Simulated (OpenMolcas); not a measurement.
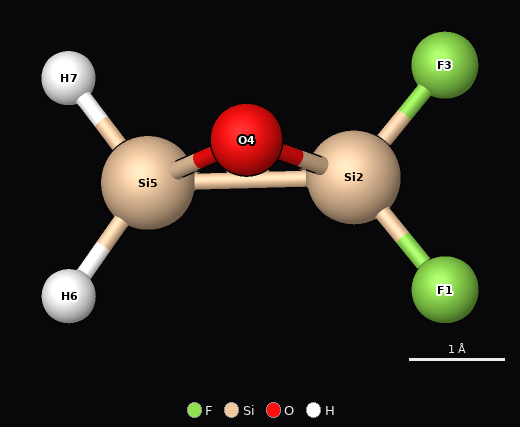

**Figure 1.** The structure as given in the input (ball-and-stick view, seen at a tilt; atoms are numbered from 1 in the order of the input). Bond lengths as drawn: F–Si 1.58 Å, H–Si 1.48 Å, O–Si 1.65 to 1.72 Å and Si–Si 2.17 Å.

## Excited-state calculation of Si₂H₂OF₂ (part 1 of 4)

System: Si₂H₂OF₂, SMILES F[Si]1(F)O[SiH2]1.
Method: MC-PDFT (tLSDA)/ANO-RCC-VDZP, DKH2 (OpenMolcas 26.06).

The geometry comes from this level: PBE0-D4/def2-TZVP.

**Input file**
```
* F2H2OSi2 MC-PDFT

&GATEWAY
  Coord
  coord.xyz
  Basis
  ANO-RCC-VDZP
  Group
  NoSym
  RICD

&SEWARD

&RASSCF
  FileOrb
  $CurrDir/step2.RasOrb
  Spin
  1
  Nactel
  8 0 0
  Inactive
  24
  Ras2
  7
  CIRoot
  5 5 1
  OrbListing
  Nothing
  CMSI

&MCPDFT
  KSDFT
  T:LSDA
  MSPDFT
```

**File coord.xyz**
```
7

F      0.424200    -1.612100     1.693800
Si     0.037900    -1.026000     0.280100
F     -0.194200    -2.288000    -0.639100
O      1.103500     0.077900    -0.322100
Si    -0.304800     1.058600    -0.232800
H     -0.202300     2.188800     0.720000
H     -0.802800     1.532800    -1.545500
```

Run as:
```bash
export MOLCAS_MEM=1860
pymolcas step3.input > step3.log
```

**The program's output**
```
--- Start Module: gateway ---

                                              &GATEWAY

                       available to each process: 1.9 GB of memory, 1 thread

++    Symmetry information:
      ---------------------

                    Character Table for C1

                             E
                    a        1  x, y, xy, Rz, z, xz, Ry, yz, Rx, I
--

++    Basis set information:
      ----------------------

      Basis set label: F.ANO-RCC...3S2P1D.

      Electronic valence basis set:
      ------------------
      Associated Effective Charge   9.000000 au
      Associated Actual Charge      9.000000 au
      Nuclear Model: Point charge

      Shell  nPrim  nBasis  Cartesian Spherical Contaminant
         s      14       3        X
         p       9       2        X
         d       4       1                 X

      Basis set label: SI.ANO-RCC...4S3P1D.

      Electronic valence basis set:
      ------------------
      Associated Effective Charge  14.000000 au
      Associated Actual Charge     14.000000 au
      Nuclear Model: Point charge

      Shell  nPrim  nBasis  Cartesian Spherical Contaminant
         s      17       4        X
         p      12       3        X
         d       5       1                 X

      Basis set label: F.ANO-RCC...3S2P1D.

      Electronic valence basis set:
      ------------------
      Associated Effective Charge   9.000000 au
      Associated Actual Charge      9.000000 au
      Nuclear Model: Point charge

      Shell  nPrim  nBasis  Cartesian Spherical Contaminant
         s      14       3        X
         p       9       2        X
         d       4       1                 X

      Basis set label: O.ANO-RCC...3S2P1D.

      Electronic valence basis set:
      ------------------
      Associated Effective Charge   8.000000 au
      Associated Actual Charge      8.000000 au
      Nuclear Model: Point charge

      Shell  nPrim  nBasis  Cartesian Spherical Contaminant
         s      14       3        X
         p       9       2        X
         d       4       1                 X

      Basis set label: SI.ANO-RCC...4S3P1D.

      Electronic valence basis set:
      ------------------
      Associated Effective Charge  14.000000 au
      Associated Actual Charge     14.000000 au
      Nuclear Model: Point charge

      Shell  nPrim  nBasis  Cartesian Spherical Contaminant
         s      17       4        X
         p      12       3        X
         d       5       1                 X

      Basis set label: H.ANO-RCC...2S1P.

      Electronic valence basis set:
      ------------------
      Associated Effective Charge   1.000000 au
      Associated Actual Charge      1.000000 au
      Nuclear Model: Point charge

      Shell  nPrim  nBasis  Cartesian Spherical Contaminant
         s       8       2        X
         p       4       1        X
--

++    Molecular structure info:
      -------------------------

                    ************************************************
                    **** Cartesian Coordinates / bohr, angstrom ****
                    ************************************************

     Center  Label                x              y              z                     x              y              z
        1      F1               0.801622      -3.046427       3.200818              0.424200      -1.612100       1.693800
        2      SI2              0.071621      -1.938859       0.529312              0.037900      -1.026000       0.280100
        3      F3              -0.366985      -4.323693      -1.207724             -0.194200      -2.288000      -0.639100
        4      O4               2.085313       0.147210      -0.608681              1.103500       0.077900      -0.322100
        5      SI5             -0.575989       2.000464      -0.439928             -0.304800       1.058600      -0.232800
        6      H6              -0.382292       4.136233       1.360603             -0.202300       2.188800       0.720000
        7      H7              -1.517072       2.896572      -2.920572             -0.802800       1.532800      -1.545500

                    ***************************************
                    *    InterNuclear Distances / bohr    *
                    ***************************************

               1 F1            2 SI2           3 F3            4 O4            5 SI5           6 H6
    1 F1       0.000000
    2 SI2      2.982709        0.000000
    3 F3       4.736274        2.982801        0.000000
    4 O4       5.134147        3.114750        5.134354        0.000000
    5 SI5      6.373693        4.108174        6.374022        3.247392        0.000000
    6 H6       7.508572        6.148481        8.841204        5.087185        2.800167        0.000000
    7 H7       8.841210        6.148743        7.509247        5.087338        2.800400        4.599233

               7 H7
    7 H7       0.000000

                    *******************************************
                    *    InterNuclear Distances / angstrom    *
                    *******************************************

               1 F1            2 SI2           3 F3            4 O4            5 SI5           6 H6
    1 F1       0.000000
    2 SI2      1.578382        0.000000
    3 F3       2.506328        1.578431        0.000000
    4 O4       2.716873        1.648255        2.716983        0.000000
    5 SI5      3.372813        2.173952        3.372987        1.718446        0.000000
    6 H6       3.973365        3.253636        4.678564        2.692022        1.481785        0.000000
    7 H7       4.678567        3.253775        3.973722        2.692104        1.481908        2.433809

               7 H7
    7 H7       0.000000

                    **************************************
                    *    Valence Bond Angles / degree    *
                    **************************************
                          Atom centers                 Phi
                      1 F1       2 SI2      3 F3       105.11
                      6 H6       5 SI5      7 H7       110.41
--

            Nuclear Potential Energy            309.67652637 au

--- Stop Module: gateway /rc=_RC_ALL_IS_WELL_ ---
--- Module gateway spent 2 seconds ---

--- Start Module: seward ---

                                              &SEWARD

                       available to each process: 1.9 GB of memory, 1 thread

               SEWARD will generate:
                  Multipole Moment integrals up to order  2
                  Kinetic Energy integrals
                  Nuclear Attraction integrals (point charge)
                  One-Electron Hamiltonian integrals
                  Velocity integrals
                  Relativistic Douglas-Kroll-Hess integrals:
                    - Parametrization         : EXP
                    - DKH order of Hamiltonian: 2
                    - DKH order of Properties : 0
                         - multipole moment operators
                         - electric potential operators
                         - contact operators
                  Orbital angular momentum around (  0.2285  -1.1509   0.2595 )
                  Velocity quadrupole around (  0.2285  -1.1509   0.2595 )
                  Atomic mean-field integrals
                  RI decomposed two-electron repulsion integrals stored Cholesky style
                   - acCD auxiliary basis
                   - CD Threshold:   1.00E-04

                   Integrals are discarded if absolute value <: 1.00E-14
                   Integral cutoff threshold is set to       <: 1.00E-16

            Nuclear Potential Energy            309.67652637 au

      Basis set specifications :
      Symmetry species         a
      Basis functions           88

--- Stop Module: seward /rc=_RC_ALL_IS_WELL_ ---
--- Module seward spent 5 seconds ---

--- Start Module: rasscf ---

                                              &RASSCF

                       available to each process: 1.9 GB of memory, 1 thread

      Header of the ONEINT file:
      --------------------------

      OrdInt status: non-squared

      Cartesian coordinates in angstrom:
      -----------------------------------------------------
      No.  Label        X            Y            Z
      -----------------------------------------------------
       1   F1         0.42420000  -1.61210000   1.69380000
       2   SI2        0.03790000  -1.02600000   0.28010000
       3   F3        -0.19420000  -2.28800000  -0.63910000
       4   O4         1.10350000   0.07790000  -0.32210000
       5   SI5       -0.30480000   1.05860000  -0.23280000
       6   H6        -0.20230000   2.18880000   0.72000000
       7   H7        -0.80280000   1.53280000  -1.54550000
      -----------------------------------------------------
      Nuclear repulsion energy =  309.67652637

++    Wave function specifications:
      -----------------------------

      Number of closed shell electrons          48
      Number of electrons in active shells       8
      Max number of holes in RAS1 space          0
      Max nr of electrons in RAS3 space          0
      Number of inactive orbitals               24
      Number of active orbitals                  7
      Number of secondary orbitals              57
      Spin quantum number                      0.0
      State symmetry                             1
--

++    Orbital specifications:
      -----------------------

      Symmetry species                           1
                                                 a
      Frozen orbitals                            0
      Inactive orbitals                         24
      Active orbitals                            7
      RAS1 orbitals                              0
      RAS2 orbitals                              7
      RAS3 orbitals                              0
      Secondary orbitals                        57
      Deleted orbitals                           0
      Number of basis functions                 88
--

++    CI expansion specifications:
      ----------------------------

      Number of CSFs                           490
      Number of spin combinations              630
      Number of determinants                  1225
      Number of root(s) required                 5
      Root chosen for geometry opt.              5
      CI roots used                              1     2     3     4     5
      weights                                0.200 0.200 0.200 0.200 0.200
      highest root included in the CI            5
      max. size of the explicit Hamiltonian    200
--

++    Optimization specifications:
      ----------------------------

      RASSCF algorithm: LK RI/DF
      Maximum number of macro iterations       200
      Maximum number of SX iterations          100
      Threshold for RASSCF energy            1.000E-08
      Threshold for max MO rotation          1.000E-01
      Threshold for max BLB element          1.000E-04
      Level shift parameter                  5.000E-01
      Make Quasi-Newton update
--

      The MO-coefficients are taken from the file:
      step2.RasOrb
      Title: RASSCF average (pseudo-natural) orbitals

      Total molecular charge    0.00

      ************************************************************************************************************************
      *                                            Wave function control section                                             *
      ************************************************************************************************************************

                                         RASSCF iterations: Energy and convergence statistics
                                         ----------------------------------------------------

          iter iter root      energy       change     param      element    value   shift minimum  type update hh:mm:ss
 Nr of preliminary CI iterations:   4
        1   1    4    0  -854.26822537    0.00E+00   8.05E-05   16  30 1 -3.11E-05   0.32   0.00    SX    NO    0:00:00
        2   1    4    0  -854.26822539   -1.83E-08*  4.87E-05   31  40 1  1.04E-05   0.32   0.00    SX    NO    0:00:00
        3   1    4    0  -854.26822539   -3.78E-09   2.87E-05   31  40 1  6.13E-06   0.32   0.00    SX    NO    0:00:00
        4   7    4    0  -854.26822795   -2.56E-06* -9.64E-05   16  30 1  2.35E-05   0.32   0.00    SX    NO    0:00:00
        5   1    4    0  -854.26822796   -8.68E-09   1.06E-04   16  77 1  8.32E-06   0.32   1.38    QN   YES    0:00:00
      Convergence after  5 iterations
        6   3    4    0  -854.26822797   -3.74E-09   1.06E-04   16  77 1 -6.91E-06   0.32   1.38    QN   YES    0:00:00

    CMS INTERMEDIATE-STATE OPTIMIZATION
     START MATRIX          XMS INTERMEDIATE STATES
     OPT ALGO                               NEWTON
     Q_a-a THRESHOLD                      1.00E-08
     GRAD  THRESHOLD                      1.00E-10
     MAX CYCLES                                100
     MIN CYCLES                                  5
 =======================================================================
      Cycle       Q_a-a        Difference  # Pos.     Largest    Step
                                           Hessian    Gradient   Scaled
 -----------------------------------------------------------------------
         0     57.42262876     0.00E+000      0     0.0000E+000   1.0
         1     57.41598883    -6.64E-003      4     7.7550E-002   1.0
         2     57.42675448     1.08E-002      5     3.6280E-002   1.0
         3     57.45796312     3.12E-002      4     6.4227E-002   1.0
         4     57.46593669     7.97E-003      2     3.1038E-002   1.0
         5     57.46056195    -5.37E-003      2     4.4252E-002   1.0
         6     57.46570983     5.15E-003      2     5.0946E-002   1E-1
         7     57.47384283     8.13E-003      2     4.5152E-002   1.0
         8     57.47581970     1.98E-003      2     1.9692E-002   1.0
         9     57.47895145     3.13E-003      2     1.9532E-002   1.0
        10     57.49181161     1.29E-002      2     3.6614E-002   1.0
        11     57.49582485     4.01E-003      1     4.6623E-002   1E-1
        12     57.50412296     8.30E-003      1     3.7576E-002   1.0
        13     57.50729517     3.17E-003      0     2.1090E-002   1E-1
        14     57.51005335     2.76E-003      0     1.5919E-002   1.0
        15     57.51056056     5.07E-004      0     7.5356E-003   1.0
        16     57.51056216     1.60E-006      0     4.5675E-004   1.0
        17     57.51056216     4.27E-012      0     9.1304E-007   1.0
        18     57.51056216    -2.13E-014      0     5.4133E-012   1.0
    CONVERGENCE REACHED
 =======================================================================

 =======================================================================

           Do_Rotate.txt is found in scratch directory.
           Following properties are for CMS intermediate states.

 =======================================================================

      ************************************************************************************************************************
                                                      Wave function printout:
                       occupation of active orbitals, and spin coupling of open shells (u,d: Spin up or down)
      ************************************************************************************************************************

      Note: transformation to natural orbitals
      has been made, which may change the order of the CSFs.

      printout of CI-coefficients larger than  0.05 for root  1
      energy=    -854.292806
      conf/sym  1111111     Coeff  Weight
             1  2222000  -0.54255 0.29436
             2  222ud00   0.41512 0.17232
             3  2220200   0.07807 0.00610
             4  222u0d0   0.65924 0.43459
             5  2220ud0   0.15826 0.02505
             6  2220020   0.08744 0.00765
            19  22u200d  -0.18009 0.03243
           212  u2u20dd  -0.06337 0.00402
```

The OpenMolcas run behind this (7 atoms in its input) took 28 s of wall time on one thread of AMD EPYC 7R43 (Zen 3). The host was shared with other jobs.
